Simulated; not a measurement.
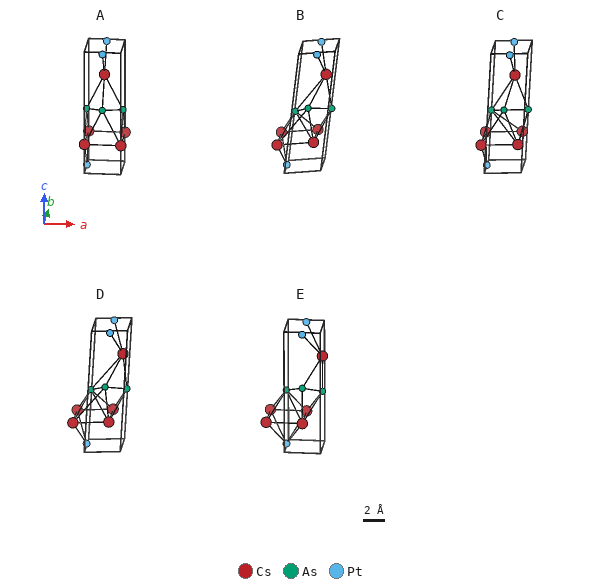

5 geometries from one relaxation of solid CsAsPt (built on the CrClO-59 type type), in shuffled order. A ball-and-stick model of the cell of the calculation, seen from a free direction.

Case: shaken.

Computed with DFT, PBEsol, plane waves, PAW. Settings: plane-wave cutoff 420 eV; k-point mesh 6 × 4 × 2; occupations fermi dirac; smearing width 0.05 eV; no spin polarisation; cell and atoms relaxed; force threshold 0.01 eV/Å; at most 120 steps.

Question: Order the frames from highest to lowest energy.

Answer: A, C, B, D, E. They are steps 0, 6, 9, 17, 26, at +84.0 meV per atom, +51.9 meV per atom, +30.9 meV per atom, +10.9 meV per atom relative to the last. After 21 accepted moves (26 points after the start) the energy has fallen by 84.0 meV per atom. The largest force component goes from 0.48 to 0.0016 eV/Å. Pressure: −1.04 GPa at the start and 0.00 GPa at the end. The line search rejected the trial steps at points 11, 13, 21, 23 of the run. The SCF was repeated once at an unchanged geometry on a basis and grid sized afresh for the cell, which shifted the energy by 0.2 meV per atom at most. The largest moves relative to the cell, 1.79 Å, are those of Cs atoms. By element the largest moves are Cs 1.79 Å, As 0.18 Å, Pt 0.06 Å. The drawn cell changes as follows: a 3.556 → 3.536 Å (−0.6 %), b 3.813 → 3.632 Å (−4.7 %), c 12.513 → 12.424 Å (−0.7 %), α 89.7° → 90.0°, β 89.6° → 90.0°, γ 90.7° → 90.0°; the volume changes by −5.9 %. Near-neighbour distances that change, for instance: As–Cs 5.054 → 3.734 Å, As–Cs 5.010 → 3.734 Å, As–Cs 4.984 → 3.734 Å, Cs–Pt 3.570 → 4.803 Å. New bonds form, among them: Cs–Pt (4.88 → 3.77 Å), Cs–Pt (4.89 → 3.77 Å), Cs–Pt (4.90 → 3.77 Å), Cs–Pt (4.92 → 3.77 Å). Bonds break, among them: Cs–Pt (3.57 → 4.80 Å), Cs–Pt (3.63 → 4.80 Å). Within 0.06 Å the space group is P1 at the start and Pmmn at the end; at a tighter tolerance small leftover displacements or strains of the cell lower it. The run took 9.8 min on 2 threads of Intel(R) Xeon(R) Processor @ 2.50GHz (Skylake/Cascade Lake), with other jobs on the host, peak memory 0.56 GiB.

Limits of the set-up: the k-point mesh is coarse for a cell with partly filled bands.
